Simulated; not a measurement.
# Dielectric response of BaF2 (111) films, part 4 of 5

Aim: the electronic and static ε of fluorite BaF2 (111) from films of several thicknesses in a field.

Plane-wave DFT, PBE, built-in PAW (set soft_1); PAW set soft_1 (the session's first sound run).

So far. Step 18 (Atoms held, 15 atoms, units 5, field -0.05 V/Å): The dipole is -0.0482 e·Å, and the gap on the mesh 5.906 eV. Step 19 (Response with the atoms held, 15 atoms, units 5): The induced dipole is that of a conductor 10.47 Å thick.

### 20. Field on, atoms free, 15 atoms, units 5, field 0.05 V/Å

This step: plane-wave DFT, PBE, built-in PAW (set soft_1); PAW set soft_1.

The same pair of relaxations in the field for this thickness.

input.yaml reads:

```yaml
crystal:
  lattice:
    - [4.3840620409, 0.0, 0.0]
    - [-2.1920310205, 3.7967090992, 0.0]
    - [0.0, 0.0, 34.1080725104]
  atoms:
    - { symbol: F, position: [0.6666666667, 0.3333333333, 0.2631509796] }
    - { symbol: Ba, position: [0.3333333333, 0.6666666667, 0.2876843897] }
    - { symbol: F, position: [0.0, 0.0, 0.3149779621] }
    - { symbol: F, position: [0.3333333333, 0.6666666667, 0.3660496687] }
    - { symbol: Ba, position: [0.0, 0.0, 0.3934767437] }
    - { symbol: F, position: [0.6666666667, 0.3333333333, 0.4203365724] }
    - { symbol: F, position: [0.0, 0.0, 0.4731750535] }
    - { symbol: Ba, position: [0.6666666667, 0.3333333333, 0.4999999995] }
    - { symbol: F, position: [0.3333333333, 0.6666666667, 0.5268249458] }
    - { symbol: F, position: [0.6666666667, 0.3333333333, 0.5796634275] }
    - { symbol: Ba, position: [0.3333333333, 0.6666666667, 0.6065232559] }
    - { symbol: F, position: [0.0, 0.0, 0.6339503311] }
    - { symbol: F, position: [0.3333333333, 0.6666666667, 0.6850220385] }
    - { symbol: Ba, position: [0.0, 0.0, 0.712315611] }
    - { symbol: F, position: [0.6666666667, 0.3333333333, 0.7368490211] }
kpoints:
  mp_grid: { grid: [6, 6, 1] }
hamiltonian:
  xc: pbe
  pseudopotentials: { kind: paw, paw: { folder: soft_1 } }
scf:
  occupations: { method: fixed }
  convergence: { dr2_threshold: 1.0e-10 }
efield:
  axis: 3
  dipole_correction: true
  ramp_position: 0.97
  ramp_width: 0.06
  amplitude: 0.05
relax:
  f_tol: 0.0006
  max_steps: 70
output:
  write_potential: true
  write_density: true
  volumetric_format: npy
```

Started as:

```bash
$ dft run input.yaml --threads 4 --pin off --max-ram 8192MiB --backend cpu --events-out ev --progress --plain --runs-dir out
```

Numbers of over 12 decimals in the logs are rounded to 6 here.

The program printed:

```text
[...]
Crystal: 15 atoms, lattice volume = 567.729 Å³
Basis set: ecut = 420 eV, 11207 PW (Γ), exchange–correlation on 60×60×480 points (8 copies of the dense FFT grid, shifted against one another)
Bands: 75, of which v1, the nominal top of the filled ones, is band 60 counted from 1 (59 counted from 0)
Symmetry: 6 space group operations
k-points: 7 of 36 (time reversal used)
[...]
- { symbol: Ba, position: [0.666667, 0.333333, 0.500106] }
    - { symbol: F, position: [0.333333, 0.666667, 0.526794] }
    - { symbol: F, position: [0.666667, 0.333333, 0.579634] }
    - { symbol: Ba, position: [0.333333, 0.666667, 0.606639] }
    - { symbol: F, position: [0, 0, 0.633933] }
    - { symbol: F, position: [0.333333, 0.666667, 0.685000] }
    - { symbol: Ba, position: [0, 0, 0.712430] }
    - { symbol: F, position: [0.666667, 0.333333, 0.736714] }
[key lines of the parts left out:]
SCF converged after 9 iterations
Free energy (F): -37862.319847 eV
Fermi energy:    -1.694361 eV
Dipole field:    D = 0.024454 V/Å  (p = 0.076725 e·Å, saw-weighted, corrected)
```

The job ended after 29 s (4 threads of Arm Neoverse V1, shared host; peak memory 1.2 GiB).

The relaxation took 3 steps and lowered the energy by 7.2e-4 eV; the largest force on the free atoms ends at 5.9e-4 eV/Å.

The dipole is 0.0767 e·Å, and the gap on the mesh 6.164 eV.

### 21. Field on, atoms free, 15 atoms, units 5, field -0.05 V/Å

The opposite sign, again from the field-free geometry; the difference of the two cancels what relaxes without a field.

Edit input.yaml of step 20 so:

```diff
@@ -34,3 +34,3 @@
   ramp_width: 0.06
-  amplitude: 0.05
+  amplitude: -0.05
 relax:
```

The program printed:

```text
[...]
Crystal: 15 atoms, lattice volume = 567.729 Å³
Basis set: ecut = 420 eV, 11207 PW (Γ), exchange–correlation on 60×60×480 points (8 copies of the dense FFT grid, shifted against one another)
Bands: 75, of which v1, the nominal top of the filled ones, is band 60 counted from 1 (59 counted from 0)
Symmetry: 6 space group operations
k-points: 7 of 36 (time reversal used)
[...]
- { symbol: Ba, position: [0.666667, 0.333333, 0.499891] }
    - { symbol: F, position: [0.333333, 0.666667, 0.526864] }
    - { symbol: F, position: [0.666667, 0.333333, 0.579701] }
    - { symbol: Ba, position: [0.333333, 0.666667, 0.606423] }
    - { symbol: F, position: [0, 0, 0.633979] }
    - { symbol: F, position: [0.333333, 0.666667, 0.685055] }
    - { symbol: Ba, position: [0, 0, 0.712219] }
    - { symbol: F, position: [0.666667, 0.333333, 0.737010] }
[key lines of the parts left out:]
SCF converged after 7 iterations
Free energy (F): -37862.319847 eV
Fermi energy:    -1.695189 eV
Dipole field:    D = -0.024545 V/Å  (p = -0.077010 e·Å, saw-weighted, corrected)
```

The job ended after 42 s (4 threads; peak memory 1.2 GiB).

The relaxation took 5 steps and lowered the energy by 7.2e-4 eV; the largest force on the free atoms ends at 4.4e-4 eV/Å.

The dipole is -0.0770 e·Å, and the gap on the mesh 6.166 eV.

### 22. Response with the atoms relaxed, 15 atoms, units 5

This step: plane-wave DFT, PBE, built-in PAW (set soft_1); response to a field along the normal, atoms relaxed; PAW set soft_1.

Local field over the applied field, running mean. From the potentials at -0.05 and 0.05 V/Å; running mean over 3.58 Å, taken twice. Local field over applied field against z:

```csv
z (Å),local field over applied field
6,0.940
8,0.486
10,0.0901
12,0.0996
14,0.113
16,0.112
18,0.112
20,0.114
22,0.0953
24,0.0838
26,0.459
28,0.933
```

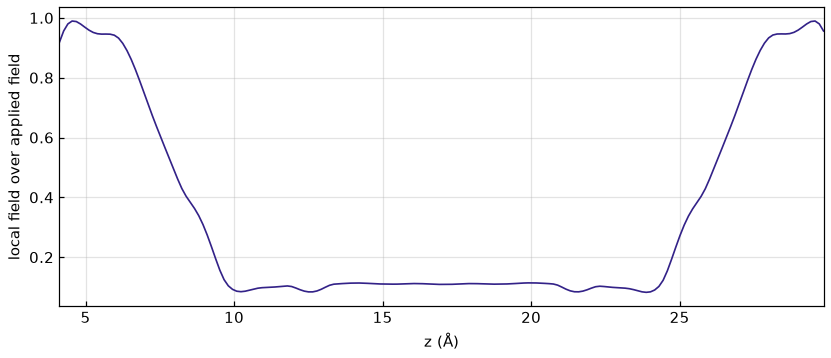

Local field over applied field against z.

The induced dipole is that of a conductor 16.71 Å thick.

### 23. Electronic ε from the series

This step: plane-wave DFT, PBE, built-in PAW (set soft_1); permittivity from the thickness series, atoms held; PAW set soft_1.

Each added layer adds t(1 − 1/ε) to the dipole term, so the slope against thickness gives ε without a choice of where the film ends.

Numbers from this step:

```yaml
slope: 0.5725
intercept_of_the_fit: 1.223 Å
eps_of_the_interior: 2.339
```

The equivalent conductor thickness by distance between the outer atoms:

| distance between the outer atoms (Å) | equivalent conductor thickness (Å) |
| --- | --- |
| 5.26 | 4.24 |
| 8.90 | 6.31 |
| 16.16 | 10.5 |

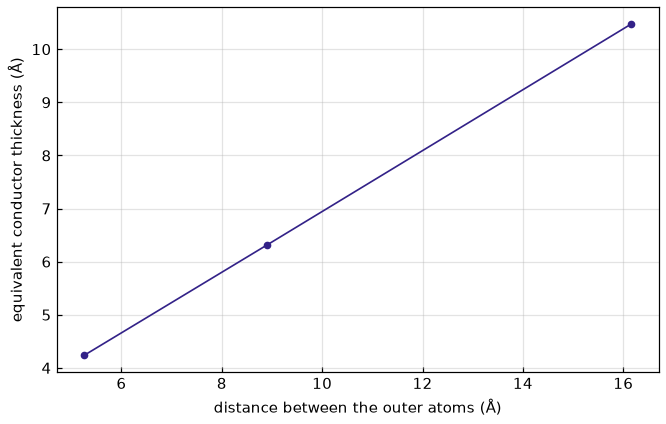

Equivalent conductor thickness against distance between the outer atoms.

By hand, from the thinnest and the thickest film: slope = (10.474 − 4.236) / (16.157 − 5.258) = 0.572, so ε = 1/(1 − 0.572) = 2.34.

### 24. Static ε from the series

This step: plane-wave DFT, PBE, built-in PAW (set soft_1); permittivity from the thickness series, atoms relaxed; PAW set soft_1.

The same fit for the relaxed films. The nearer its slope lies to 1, the more ε hangs on small errors.

This step gave:

| Quantity | Value |
| --- | --- |
| slope | 0.8893 |
| intercept of the fit | 2.348 Å |
| ε of the interior | 9.033 |

Table of equivalent conductor thickness by distance between the outer atoms:

| distance between the outer atoms (Å) | equivalent conductor thickness (Å) |
| --- | --- |
| 5.26 | 7.02 |
| 8.90 | 10.3 |
| 16.16 | 16.7 |

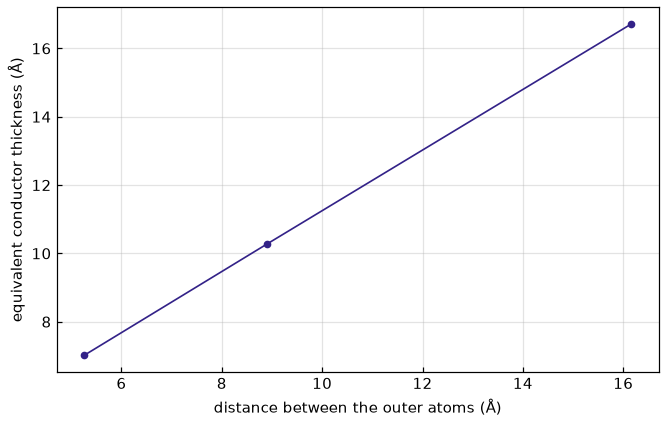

Equivalent conductor thickness, plotted against distance between the outer atoms.

By hand, from the thinnest and the thickest film: slope = (16.713 − 7.016) / (16.158 − 5.258) = 0.890, so ε = 1/(1 − 0.890) = 9.06. One nm of such a film has the capacitance of 3.9/9.06 = 0.43 nm of SiO₂ (its equivalent oxide thickness).

### 25. The bulk crystal

This step: plane-wave DFT, PBE, built-in PAW (set soft_1); PAW set soft_1.

System of this step: fluorite BaF2. The structure is cubic, space group Fm-3m (No. 225). Conventional cell: a = 6.200 Å, b = 6.200 Å, c = 6.200 Å, α = 90.00°, β = 90.00°, γ = 90.00°. Nearest to Ba lie 8 F at 2.68 Å. Nearest to F lie 4 Ba at 2.68 Å. Farther neighbours and most contacts between anions are not listed.

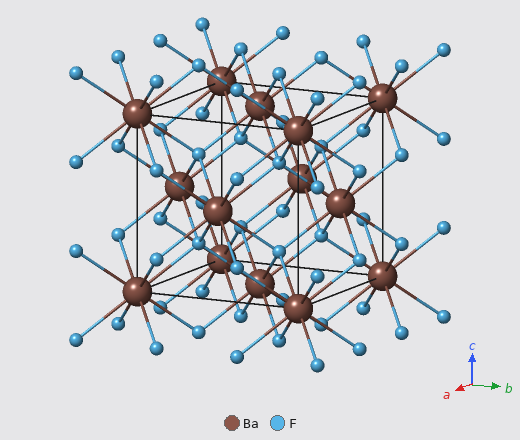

The cell of this step (barium brown, fluorine blue). Some periodic images of atoms are drawn too.

Band edges are better read in the bulk than in a thin slab, where confinement and surface states shift them. The bulk run gives them against its mean potential.

input.yaml reads:

```yaml
crystal:
  lattice:
    - [0.0, 3.1, 3.1]
    - [3.1, 0.0, 3.1]
    - [3.1, 3.1, 0.0]
  atoms:
    - { symbol: Ba, position: [0.0, 0.0, 0.0] }
    - { symbol: F, position: [0.25, 0.25, 0.25] }
    - { symbol: F, position: [0.75, 0.75, 0.75] }
kpoints:
  mp_grid: { grid: [8, 8, 8] }
  band_path: { path: [VBM, CBM], npoints: 1 }
hamiltonian:
  xc: pbe
  pseudopotentials: { kind: paw, paw: { folder: soft_1 } }
scf:
  occupations: { method: fixed }
  convergence: { dr2_threshold: 1.0e-09 }
output:
  eigenvalues: true
checkpoint:
  write: bulk.run
  compress: false
  write_wavefunctions: false
```

The program printed:

```text
[...]
Crystal: 3 atoms, lattice volume = 59.582 Å³
Basis set: ecut = 420 eV, 1211 PW (Γ)
Bands: 16, of which v1, the nominal top of the filled ones, is band 12 counted from 1 (11 counted from 0)
Symmetry: 48 space group operations
[...]
k-points: 29 of 512
[...]
SCF iter   1: F=—  HF=-7575.418740 eV  |F-HF|=—  |Δ(HF+E_count)|=         —  Δρ=1.42e-1  dr2=1.08e1  ethr=3.10e-3  ⟨swp⟩=5.1  Hψ=2414  notcnv=0  defer=33
[...]
SCF iter   9: F=-7572.570406 eV  HF=-7572.570406 eV  |F-HF|=5.28e-11  |Δ(HF+E_count)|=  2.65e-10  Δρ=3.28e-7  dr2=6.27e-11  ethr=3.43e-12  ⟨swp⟩=1.0  Hψ=1281  notcnv=0
SCF 1 converged in 9 iterations: F = -7572.570406 eV  dr2 = 6.27e-11
[...]
SCF converged after 9 iterations
Free energy (F): -7572.570406 eV
[...]
Internal energy: -7572.570406 eV  (E = F + TS)
E sigma→0 (E₀):  -7572.570406 eV
Fermi energy:    3.136896 eV
[...]
--- Band table (eV; the first three rows and the last of 29) ---
  k-point 0: bands = [... 8 lower, 1.6605, 3.0399, 3.0399, 3.0399, 9.9660, 12.4073, 12.4073, 14.5970]
  k-point 1: bands = [... 8 lower, 1.8211, 2.9353, 3.0205, 3.0205, 10.3173, 12.3894, 12.3894, 14.3902]
  k-point 2: bands = [... 8 lower, 2.2090, 2.7221, 2.9826, 2.9826, 11.1199, 12.3706, 12.3706, 13.9292]
  k-point 28: bands = [... 8 lower, 2.7889, 2.7889, 2.8363, 2.9227, 10.7159, 12.9841, 13.0836, 13.0836]
```

Run time: 1.3 s. Hardware: 4 threads; peak memory 0.31 GiB; 4.2 s of CPU time.

This step gave:

```yaml
gap_on_the_k_mesh: 6.829 eV
gap_along_the_path: 6.827 eV
smallest_direct_gap_along_the_path: 6.926 eV
gap_the_smaller_of_path_and_mesh: 6.827 eV
```

The gap is 6.83 eV.

### 26. Band edges against the vacuum, levels PBE

This step: plane-wave DFT, PBE, built-in PAW (set soft_1); band edges against the vacuum, bulk levels by PBE; PAW set soft_1.

System of this step: BaF2 (111), 5 units. The cell holds 15 atoms: 10 F and 5 Ba. Cell: a = 4.384 Å, b = 4.384 Å, c = 34.108 Å, α = 90.0°, β = 90.0°, γ = 120.0°. It derives from BaF2 (fluorite BaF2). Vacuum lies along c.

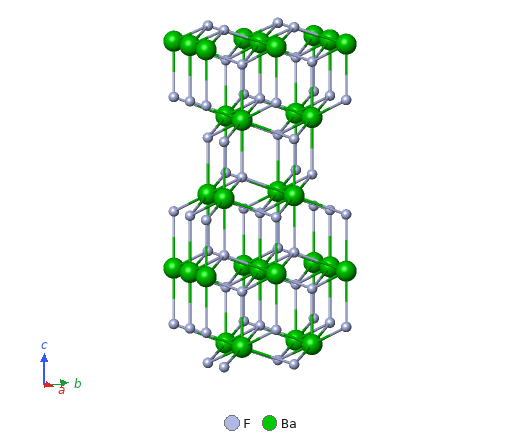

The cell of this step (fluorine light blue, barium green). 2×2×1 cells are drawn. Some periodic images of atoms are drawn too.

The averaged potential in the middle of the thickest slab ties the bulk's levels to the vacuum level.

align.yaml reads:

```yaml
surface:
  bulk: { run: bulk.run }
  slab: { run: rel5.run, axis: 3 }
  face: plus
  period: 3.57957
```

Started as:

```bash
$ dft align-bands align.yaml -- --threads 4 --pin off
```

The program printed:

```text
plus face
ionisation energy 7.488 eV
electron affinity 0.661 eV
  bulk: levels by pbe on the potential of pbe; from 15.26 to 18.84 Å its average varies by 0.1678 eV and climbs by +0.0000; the bulk's density to 1.48 % (its layers are strained against the bulk's: take a thicker slab or side, or run the bulk at their strain); the bulk's run parts from the cell's at basis.xc_grid
  vacuum: slopes by 0.0000 eV/Å; line-up 7.2101 eV
  the slab's own level stands +0.141 eV from the bulk's
  of the slab's run: its band edges are its mesh's, and a band can turn off it. A run with kpoints.band_path: { path: [VBM, CBM], npoints: 1 } finds the zone's; the potential's macroscopic average varies by 0.1678 eV from 15.264 to 18.844 Å, more than 0.03 eV: the crystal is too thin there to have an interior, or the window reaches out of it, or the period is not the layers'
```

The job ended after 0.06 s (4 threads).

Numbers from this step:

```yaml
ionisation_energy: 7.488 eV
electron_affinity: 0.6609 eV
slab_level_shift: 0.1413 eV
```

Check by hand: ionisation energy less affinity, 7.49 − (0.66) = 6.83 eV, is the bulk gap at this level.

The program warns that the averaged potential varies by 0.17 eV in the slab's middle, which these edges carry as an error.

### 27. The bulk with HSE06

This step: plane-wave DFT, HSE06, built-in PAW (set soft_1); PAW set soft_1.

System of this step: fluorite BaF2. It takes space group Fm-3m (No. 225, cubic). The conventional cell has a = 6.200 Å, b = 6.200 Å, c = 6.200 Å, α = 90.00°, β = 90.00°, γ = 90.00°. Nearest to Ba lie 8 F at 2.68 Å. Nearest to F lie 4 Ba at 2.68 Å. Farther neighbours and most contacts between anions are not listed.

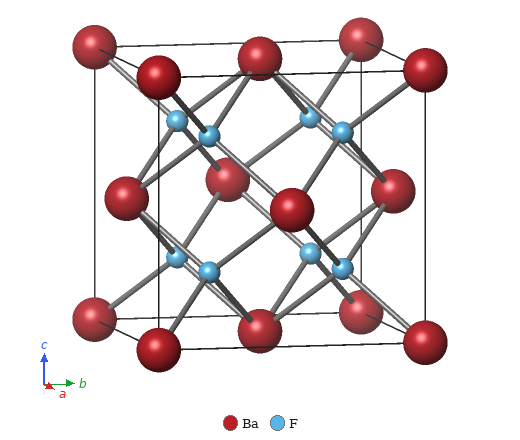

The cell of this step (barium red, fluorine blue). Some periodic images of atoms are drawn too.

A hybrid functional removes part of the gap error, and is affordable in the small bulk cell.

input.yaml, the sections that differ from step 25:

```yaml
kpoints:
  mp_grid: { grid: [6, 6, 6] }
hamiltonian:
  xc: hse06
  pseudopotentials: { kind: paw, paw: { folder: soft_1 } }
scf:
  occupations: { method: fixed }
  convergence: { dr2_threshold: 1.0e-08 }
checkpoint:
  write: bulk-hse.run
  compress: false
  write_wavefunctions: false
# crystal, output: as in step 25
```

Started as:

```bash
$ dft run input.yaml --threads 4 --pin off --max-ram 8192MiB --backend cpu --events-out ev --progress --plain --runs-dir out
```

The program printed:

```text
[...]
davidson cushion auto → on  (no smearing: the cushion is to keep the highest requested band from converging to the state above it; pin scf.eigensolver.cushion to override)
Crystal: 3 atoms, lattice volume = 59.582 Å³
Basis set: ecut = 420 eV, 1211 PW (Γ)
Bands: 16, of which v1, the nominal top of the filled ones, is band 12 counted from 1 (11 counted from 0)
Symmetry: 48 space group operations
[...]
k-points: 16 of 216
[...]
SCF iter   1: F=—  HF=-7575.333568 eV  |F-HF|=—  |Δ(HF+E_count)|=         —  Δρ=1.41e-1  dr2=1.05e1  ethr=1.00e-1  ⟨swp⟩=6.6  Hψ=974  notcnv=0
[...]
SCF iter   5: F=-7572.571093 eV  HF=-7572.571203 eV  |F-HF|=1.10e-4  |Δ(HF+E_count)|=   1.97e-4  Δρ=8.74e-4  dr2=3.32e-4  ethr=7.81e-5  ⟨swp⟩=4.0  Hψ=739  notcnv=0  defer=1
SCF 1 stopped early in 5 iterations: F = -7572.571093 eV  dr2 = 3.32e-4
[...]
Exchange kernel: α = 0.2500, screened, ω = 0.2079 Å⁻¹, Wigner–Seitz truncation, v(0) = 1046.8628 eV·Å³, q-mesh 6×6×6, nearest image of the exchange supercell L = 26.30 Å, pair-density grid 18×18×18, without the augmentation charges, whose exchange is taken in its separable form by FFT convolution over the k-point mesh (sized by the pseudopotential files, 24×24×24 at the most), smooth part of the exact exchange by density-matrix convolution
Frozen-core exchange: fock
SCF iter   1: F=—  HF=-7577.128216 eV  |F-HF|=—  |Δ(HF+E_count)|=         —  Δρ=9.12e-3  dr2=6.52e-2  ethr=1.38e-5  ⟨swp⟩=7.1  Hψ=1263  notcnv=0
[...]
SCF iter   6: F=-7577.114049 eV  HF=-7577.114052 eV  |F-HF|=2.48e-6  |Δ(HF+E_count)|=   4.02e-5  Δρ=7.82e-5  dr2=2.86e-6  ethr=4.10e-8  ⟨swp⟩=4.0  Hψ=885  notcnv=0
SCF 2 stopped early in 6 iterations: F = -7577.114049 eV  dr2 = 2.86e-6
[...]
hybrid outer 1: dexx = +7.628e-3 eV, tail = 1.88e-5 eV
[...]
Frozen-core exchange: fock
SCF iter   1: F=—  HF=-7577.114169 eV  |F-HF|=—  |Δ(HF+E_count)|=         —  Δρ=1.28e-4  dr2=4.03e-6  ethr=3.93e-7  ⟨swp⟩=3.3  Hψ=645  notcnv=0
[...]
SCF iter   5: F=-7577.114169 eV  HF=-7577.114169 eV  |F-HF|=2.73e-12  |Δ(HF+E_count)|=   2.88e-9  Δρ=1.53e-7  dr2=5.29e-10  ethr=4.03e-11  ⟨swp⟩=3.0  Hψ=669  notcnv=0
SCF 3 converged in 5 iterations: F = -7577.114169 eV  dr2 = 5.29e-10
hybrid outer 2: dexx = +2.809e-7 eV, tail = 6.70e-9 eV, Δε = 2.57e-3 eV (about 5.78e-5 eV left of the loop's levels)
hybrid SCF converged: 2 outer / 11 inner (+5 warm-up), last move |dexx| = 2.81e-7 eV, tail = 6.70e-9 eV
[...]
Free energy (F): -7577.114169 eV
Frozen-core exchange: fock
[...]
Internal energy: -7577.114169 eV  (E = F + TS)
E sigma→0 (E₀):  -7577.114169 eV
Fermi energy:    1.568031 eV
[...]
--- Band table (eV; the first three rows and the last of 16) ---
  k-point 0: bands = [... 8 lower, 0.0406, 1.4851, 1.4851, 1.4851, 10.3475, 12.9656, 12.9656, 15.3147]
  k-point 1: bands = [... 8 lower, 0.3355, 1.3109, 1.4570, 1.4570, 10.9432, 12.9360, 12.9360, 14.9587]
  k-point 2: bands = [... 8 lower, 0.9078, 1.0366, 1.4219, 1.4219, 12.0565, 12.9247, 12.9247, 14.1253]
  k-point 15: bands = [... 8 lower, 1.2178, 1.2352, 1.2637, 1.3552, 11.0225, 13.1913, 13.7996, 14.3617]
```

Run time: 9.2 s. Hardware: 4 threads; peak memory 1.9 GiB.

Numbers from this step:

| Property | Result |
| --- | --- |
| gap on the k-mesh | 8.779 eV |

The gap is 8.78 eV.

### 28. Band edges against the vacuum, levels HSE06

This step: plane-wave DFT, PBE, built-in PAW (set soft_1); band edges against the vacuum, bulk levels by HSE06; PAW set soft_1.

System of this step: BaF2 (111), 5 units. The cell holds 15 atoms: 10 F and 5 Ba. Its edges and angles: a = 4.384 Å, b = 4.384 Å, c = 34.108 Å, α = 90.0°, β = 90.0°, γ = 120.0°. It derives from BaF2 (fluorite BaF2). Vacuum lies along c.

The same line-up with the hybrid's levels.

align.yaml reads:

```yaml
surface:
  bulk: { run: bulk.run, levels_from: { run: bulk-hse.run } }
  slab: { run: rel5.run, axis: 3 }
  face: plus
  period: 3.57957
```

Started as:

```bash
$ dft align-bands align.yaml -- --threads 4 --pin off
```

The program printed:

```text
plus face
ionisation energy 9.059 eV
electron affinity 0.279 eV
  bulk: levels by hse06 on the potential of pbe; from 15.26 to 18.84 Å its average varies by 0.1678 eV and climbs by +0.0000; the bulk's density to 1.48 % (its layers are strained against the bulk's: take a thicker slab or side, or run the bulk at their strain); the bulk's run parts from the cell's at basis.xc_grid, basis.xc_grid of the levels' run
  vacuum: slopes by 0.0000 eV/Å; line-up 7.2101 eV
  of the bulk's run: of the levels' run: its band edges are its mesh's, and a band can turn off it. A run with kpoints.band_path: { path: [VBM, CBM], npoints: 1 } finds the zone's
[...]
```

The job ended after 0.08 s (4 threads).

Numbers from this step:

| Item | Value |
| --- | --- |
| ionisation energy | 9.059 eV |
| electron affinity | 0.2794 eV |

Check by hand: ionisation energy less affinity, 9.06 − (0.28) = 8.78 eV, is the bulk gap at this level.

The program warns that the averaged potential varies by 0.17 eV in the slab's middle, which these edges carry as an error.

(Continued in part 5 of 5.)

[Logs are printed without paths, hosts, clocks, repeated set-up lines and the standing remarks that a program may print on its own settings, such as how far it seeks lower states.]

[Hosts, paths, dates, database ids (printed as entryN), source tags and the programs' standing remarks are cut or masked in the printed files.]

[Maps of the electrostatic potential energy from the program leave out the sawtooth potential of an applied field or a dipole correction, so their vacuum need not be flat; planar profiles and work functions include it.]
